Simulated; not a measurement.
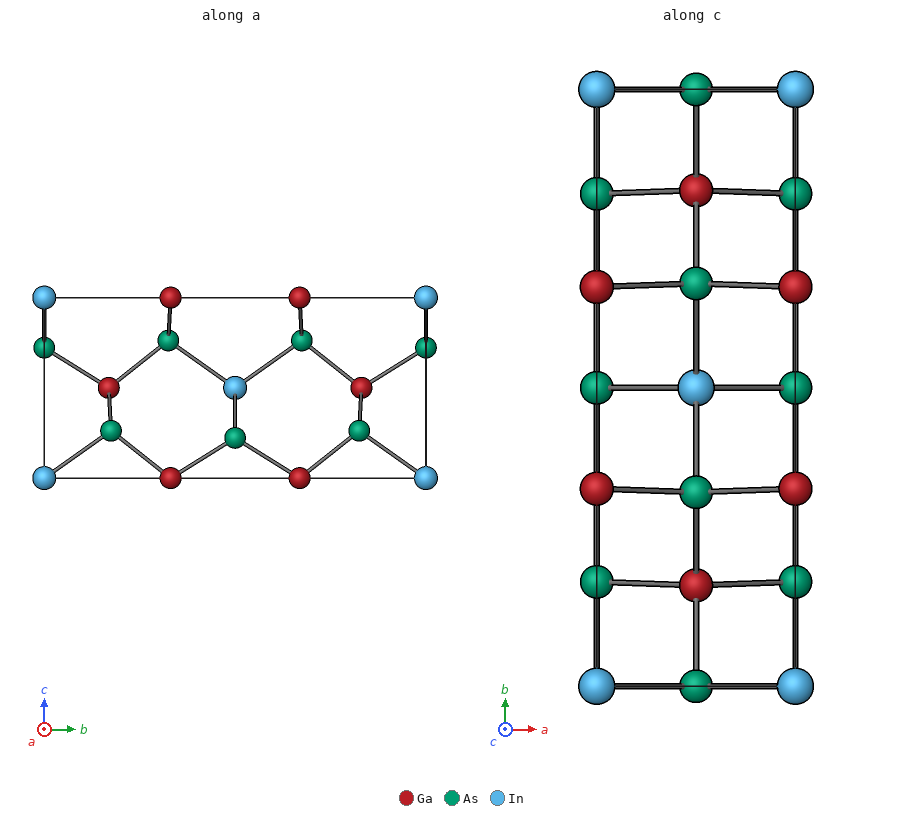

Ball-and-stick representation of a periodic structure, projected along the a axis and along the c axis. One conventional unit cell is framed, with atoms on its boundary repeated.

InGa2As3, space group Imm2 (No. 44), a = 4.10 Å, b = 12.32 Å, c = 5.83 Å, α = 90.00°, β = 90.00°, γ = 90.00°.

Method used: unnamed code, difference of finished runs, DFT, PBE, plane waves, PAW. It ran with wavefunction cutoff 420 eV.

**Classify it as metallic or gapped, with the value.**

A semiconductor at this level, with a gap of 0.05 eV.

The cell started as a structure type filled with these elements by a generator (whether the compound takes this form wasn't checked). Earlier steps of the study may have refined or changed the cell and positions. The program was used for an electronic-structure calculation on it.
